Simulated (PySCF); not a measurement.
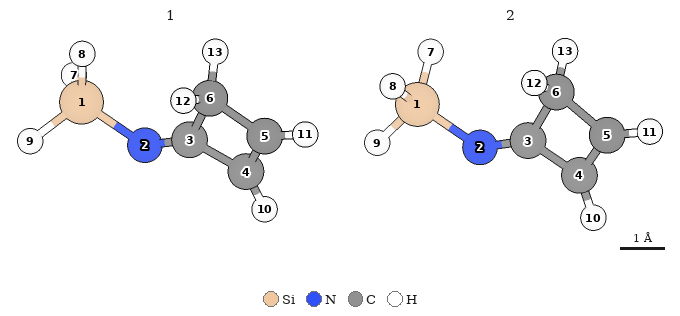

Two geometries of C₄H₇NSi, drawn at one scale. One is the start of a relaxation, the other its converged end. The picture is a ball-and-stick view, seen at a tilt.

The calculation used PBE0-D3(BJ)/def2-SVP geometry optimisation, gas phase (PySCF). 

Question: Which of the two is the end point?

Answer: Structure 1 is the relaxed one. The start comes from GFN2-xTB. Its atoms were then displaced at random by about 0.01 Å. H8 moves most after the best rigid fit: 1.06 Å. By element the largest moves are H 1.06 Å, N 0.29 Å, C 0.26 Å, Si 0.11 Å. Near-neighbour distances that change, for instance: Si1–H9 1.428 → 1.492 Å, C3–C4 1.418 → 1.477 Å, Si1–H7 1.449 → 1.492 Å, C6–H13 1.074 → 1.103 Å. Among the angles between lasting bonds that change: Si1–N2–C3 134.2° → 127.2°, N2–Si1–H9 103.6° → 108.4°, H7–Si1–H9 113.1° → 108.8°. Among other motions, torsion angles change about Si1–N2 by about 55°. Over 11 geometry steps the energy falls by 6.22 kcal/mol.

The PBE0-D3(BJ)/def2-SVP geometry optimisation behind this (13 atoms in its input) took 73 s on one thread of Arm Neoverse V1, with a peak memory of 0.5 GiB. The host was shared, so the time is rough.
